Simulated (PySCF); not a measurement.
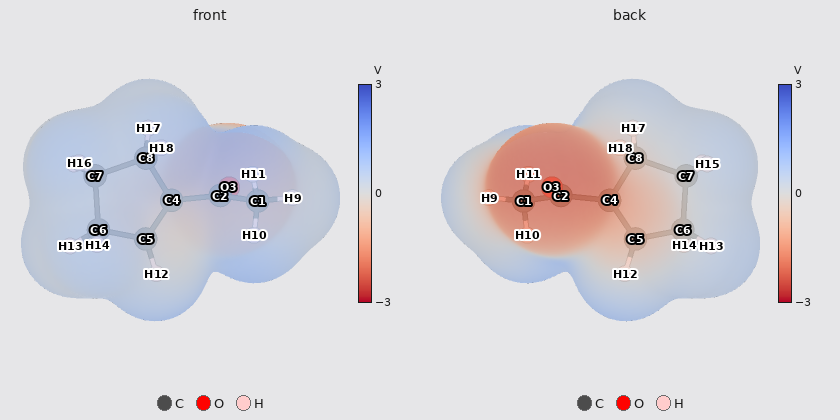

The picture shows: C₇H₁₀O (SMILES CC(=O)C1=CCCC1). The molecular electrostatic potential painted on the density surface at 0.001 e/bohr³, seen from the front and from behind; the colour scale runs from red (negative) to blue (positive).

Geometry: GFN2-xTB.

All numbers below come from BHandHLYP/pcSseg-1, SCF density, in a chloroform solvent model, non-relativistic in PySCF 2.14.0.

```yaml
atoms:
  - { symbol: C, position_ang: [2.6091, -0.5637, 0.1643] }
  - { symbol: C, position_ang: [1.6990, 0.2943, -0.6817] }
  - { symbol: O, position_ang: [2.1036, 1.0615, -1.5181] }
  - { symbol: C, position_ang: [0.2556, 0.1190, -0.3692] }
  - { symbol: C, position_ang: [-0.6024, -0.7239, -0.9233] }
  - { symbol: C, position_ang: [-1.9703, -0.6226, -0.3174] }
  - { symbol: C, position_ang: [-1.8958, 0.6621, 0.5245] }
  - { symbol: C, position_ang: [-0.3958, 0.9456, 0.7121] }
  - { symbol: H, position_ang: [3.6475, -0.4045, -0.1140] }
  - { symbol: H, position_ang: [2.3435, -1.6102, 0.0301] }
  - { symbol: H, position_ang: [2.4678, -0.3140, 1.2140] }
  - { symbol: H, position_ang: [-0.3790, -1.4301, -1.7042] }
  - { symbol: H, position_ang: [-2.7507, -0.5754, -1.0774] }
  - { symbol: H, position_ang: [-2.1671, -1.5020, 0.3029] }
  - { symbol: H, position_ang: [-2.3561, 1.4845, -0.0227] }
  - { symbol: H, position_ang: [-2.4118, 0.5598, 1.4774] }
  - { symbol: H, position_ang: [-0.1550, 2.0041, 0.6095] }
  - { symbol: H, position_ang: [-0.0420, 0.6155, 1.6932] }
```

Question: Which sites attract a positive test charge, and which a negative one?

Answer: A positive charge is drawn to the negative regions and a negative charge to the positive ones. The most negative region (about −2.0 V, or −46 kcal/mol for a unit charge) lies over O3, the most positive (about +1.0 V, or +23 kcal/mol for a unit charge) over H11 and H18. O3 is a likely acceptor of a hydrogen bond.

The BHandHLYP/pcSseg-1 NMR shielding run behind this (18 atoms in its input) took 88 s of wall time on one thread of Intel Xeon at 2.5 GHz, with a peak memory of 0.93 GiB. The host was shared with other jobs, which can slow a run.
